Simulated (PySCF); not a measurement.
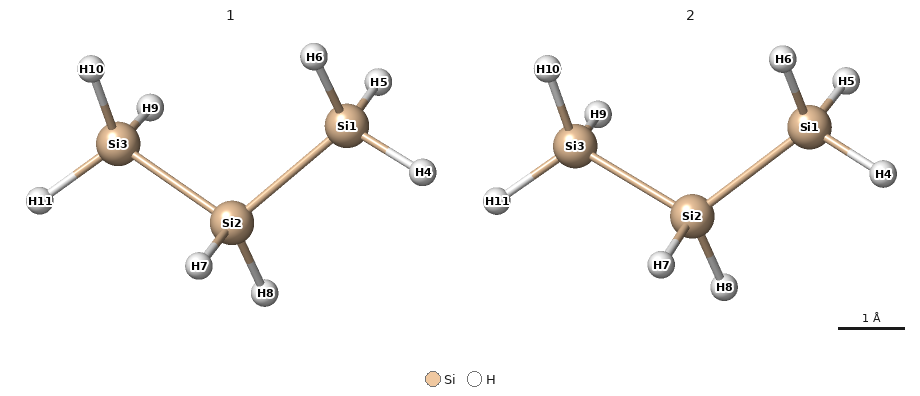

Two geometries of Si$_{3}$H$_{8}$, drawn at one scale. One is the start of a relaxation, the other its converged end. A ball-and-stick model, seen at a tilt.

Level of theory: PySCF 2.14.0, density-fitted response routines, PBE0-D3(BJ)/def2-SVP geometry optimisation, gas phase. 

Which geometry has the lower energy?

Structure 1 is the relaxed one. The start comes from GFN2-xTB. Over 7 geometry steps the energy falls by 0.137 eV. Largest force component: 0.6 eV/Å at the start, 0.017 eV/Å at the end. The largest move after the best rigid fit is that of H9, 0.22 Å. Largest moves by element: H 0.22 Å, Si 0.10 Å. Near-neighbour distances that change, for instance: Si2–Si3 2.314 → 2.345 Å, Si1–H4 1.465 → 1.495 Å, Si1–H5 1.466 → 1.496 Å, Si1–Si2 2.315 → 2.344 Å. Bond angles that change, for instance: Si1–Si2–Si3 115.8° → 109.0°, H7–Si2–H8 102.8° → 108.5°, H4–Si1–H5 106.2° → 108.8°. The run took roughly 15 core-seconds on a shared host.
